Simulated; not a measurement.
**CrB4Mo: density, localisation and related maps**

Input file:

```
crystal:
  lattice:
    - [-2.9687667608, 2.9687667608, 2.2432259137]
    - [2.9687667608, -2.9687667608, 2.2432259137]
    - [2.9687667608, 2.9687667608, -2.2432259137]
  atoms:
    - { symbol: Cr, position: [0.5, 0.5, 0.0] }
    - { symbol: B, position: [0.2611898912, 0.2611898912, 0.5223797824] }
    - { symbol: B, position: [0.7388101088, 0.7388101088, 0.4776202176] }
    - { symbol: B, position: [0.2611898912, 0.7388101088, 0.0] }
    - { symbol: B, position: [0.7388101088, 0.2611898912, 0.0] }
    - { symbol: Mo, position: [0.0, 0.0, 0.0] }
basis:
  ecutwfc: 420
kpoints:
  mp_grid: { grid: [10, 10, 10] }
hamiltonian:
  xc: pbe
scf:
  occupations: { method: gaussian, width: 0.1 }
output:
  forces: true
  stress: true
  eigenvalues: true
  write_density: true
  write_potential: true
  elf: true
  volumetric_format: npy
relax:
  adjacent_minimum: "off"
  f_tol: 0.01
  max_steps: 80
  cell: { stress_tol: 0.05 }
```

Run with:

```sh
dft run input.yaml --threads 1 --pin off --max-ram 2560MiB --backend cpu --events-out ev --progress --plain --runs-dir out
```

Below, planes, directions and counts refer to the conventional cell (a = 5.94 Å, b = 5.94 Å, c = 4.48 Å, α = 90.00°, β = 90.00°, γ = 90.00°).

The fields are those of the relaxed geometry.

Space group I4/mmm; a structure generated by program, which may or may not match a known phase; computed without spin polarisation.

Level of theory: DFT PBE, scalar-relativistic, plane waves, PAW.

The density is the valence pseudo-density of a PAW calculation; it isn't the true density close to the nuclei.

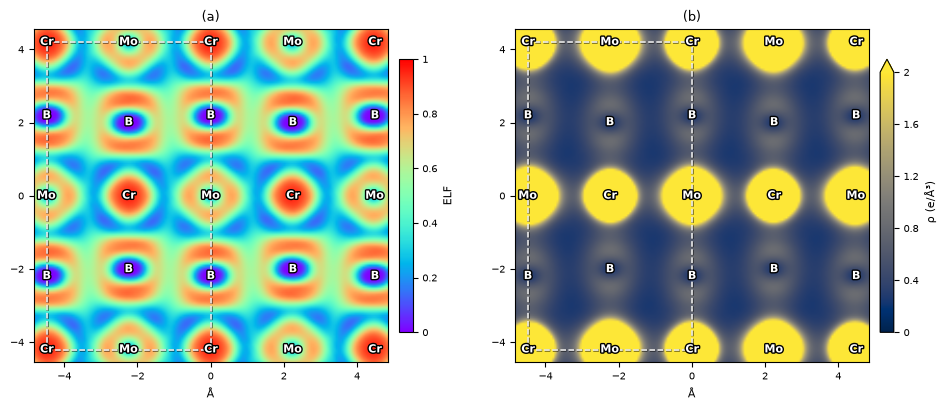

Figure 1. (a) electron localisation function; (b) valence electron density on the (11̄0) plane of the conventional cell.

Q: What do the fields say about this system?

A: The plane passes through Cr, B and Mo nuclei. Cr–B (2.01 Å): ρ at the midpoint is about 0.7 e/Å³; the ELF peaks at about 0.85 in the valence shell of B, 0.6 Å from its nucleus, and is about 0.35 at the midpoint. B–Mo (2.19 Å): the density is about 0.66 e/Å³ at the midpoint; the ELF peaks at about 0.85 in the valence shell of B, 0.7 Å from its nucleus, and is about 0.35 at the midpoint. Cr–Mo (2.24 Å): the density is about 0.74 e/Å³ at the midpoint; the ELF is about 0.30 at the midpoint. Between the atoms the lowest density in this plane is 0.26 e/Å³. The features right at Cr and Mo lie inside the PAW spheres, where the map follows smoothed inner orbitals and isn't to be read closely.

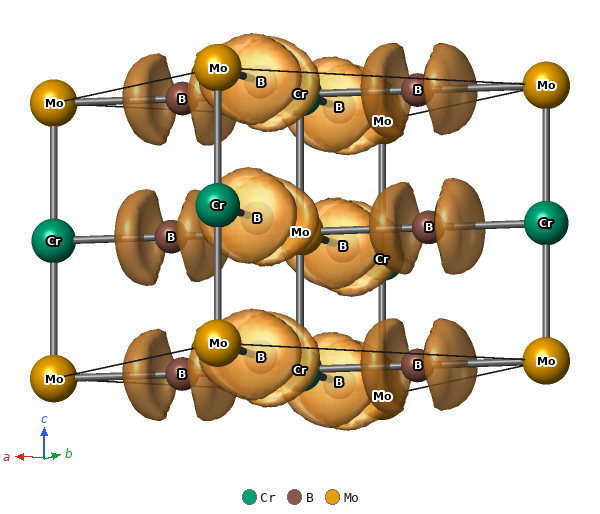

Figure 2. Isosurface of the ELF at 0.7 (orange), seen at an oblique angle. Core shells and regions of very low density are left out. Sticks mark near contacts.

Q: What do the ELF domains correspond to?

A: At this value the surface marks out eight lobes of the valence shell of B pointing towards Cr (polar bonds) and eight lobes of the valence shell of B pointing towards Mo (polar bonds), counted in one cell of 12 atoms. Regions shared between cells count once.

Q: Metal or insulator at this level of theory?

A: It is metallic or semimetallic at this level of theory: no gap opens.

Run time: the PBE cell relaxation behind this (6 atoms in its input) took 90 s of wall time on one thread of AMD EPYC (Zen 3), with a peak memory of 0.52 GiB. The host was shared, and the program was a development build.
